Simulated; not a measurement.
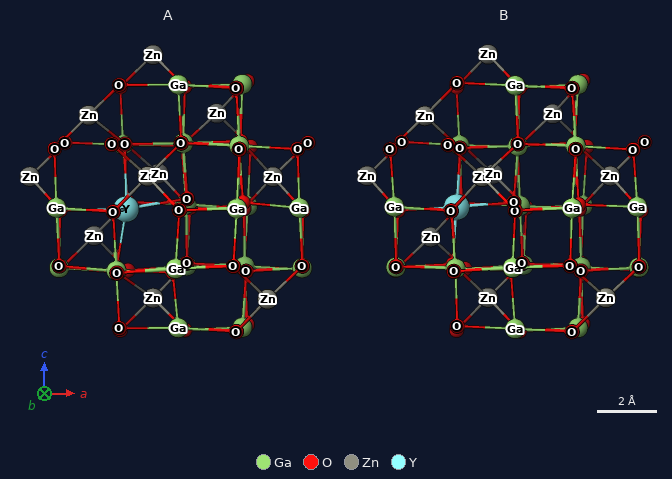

Two geometries of a defect cell of composition Ga15O32Zn7Y, drawn at one scale. One is the start of a relaxation, the other its converged end. A ball-and-stick model of the atoms within 5.8 Å of the atom that moves most (axes of the cell of the calculation (origin shifted)), seen from a free direction.

These are results of an electronic-structure code, DFT, PBEsol, PAW, plane waves, not measurements. Settings: plane-wave cutoff 420 eV; k-point mesh 1 × 1 × 1; mesh shifted by (0.25, 0.25, 0.25); collinear spin; atoms relaxed in a fixed cell; force threshold 0.03 eV/Å; at most 80 steps.

Which of the two is the end point?

Structure A is the relaxed one. An O atom moves most: 0.38 Å along [2 1 1]. Largest moves by element: O 0.38 Å, Y 0.21 Å, Ga 0.17 Å, Zn 0.10 Å. The lattice vectors keep their values. Some distances before and after: O–Y 2.004 → 2.261 Å, O–Y 1.919 → 2.170 Å, O–Y 2.013 → 2.239 Å, O–Y 1.958 → 2.170 Å. Among the angles between lasting bonds that change: Zn–O–Y 121.8° → 110.2°, O–Y–O 97.5° → 108.9°, O–Y–O 179.8° → 169.2°. The energy falls by 3.670 eV per cell of the calculation in 8 geometry steps. Largest force component: 7 eV/Å at the start, 0.009 eV/Å at the end. The run took 14 s on 1 × NVIDIA GB200 with 8 threads of Arm Neoverse-V2, peak memory 2 GiB.

Limits of the set-up: the periodic images lie only 8.3 Å apart, so the values are limited by the cell's size.
